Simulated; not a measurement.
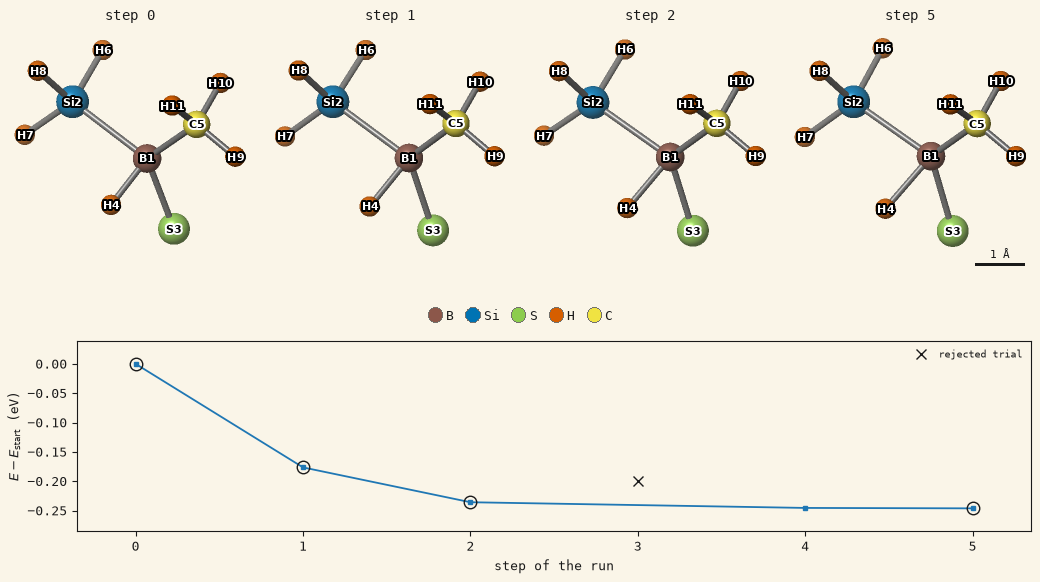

Frames of a constrained relaxation of CH7BSSi, marked on the history of the run. The picture is a ball-and-stick view, seen at a tilt.

The reaction that was planned forms Si2–H4 and breaks B1–Si2, S3–H4 (atoms numbered from 1 in input order).

Computed with RKS PBE0-D4/def2-SVP. Settings: held fixed: the distance between atoms 2 (Si) and 4 (H), the distance between atoms 1 (B) and 2 (Si), the distance between atoms 3 (S) and 4 (H), counting from 1; force threshold 0.04 eV/Å; at most 150 steps.

Describe the path.

The atom that moves furthest after the best rigid fit is H4 (0.15 Å). By element the largest moves are H 0.15 Å, B 0.11 Å, S 0.06 Å, Si 0.02 Å, C 0.02 Å. Some distances before and after: B1–H4 1.244 → 1.457 Å, Si2–H6 1.470 → 1.502 Å, Si2–H7 1.466 → 1.495 Å, B1–C5 1.599 → 1.578 Å. Bond angles that change, for instance: Si2–B1–H4 93.8° → 87.6°, S3–B1–H4 71.6° → 67.3°, S3–B1–C5 118.5° → 121.8°. The energy falls by 0.246 eV in 4 accepted moves (5 points after the start). Largest force component left free by the constraints: 1.8 eV/Å at the start, 0.024 eV/Å at the end. The line search rejected the trial step at point 3 of the run, counted from 0. Cost: 6.5 s on 4 threads of AMD EPYC 9R45 96-Core, with other jobs on the host. From step 0 to 1: H6 moves most (0.07 Å), energy −0.176 eV. From step 1 to 2: H4 moves most (0.06 Å), energy −0.059 eV. From step 2 to 5: H6 moves most (0.06 Å), energy −0.010 eV.
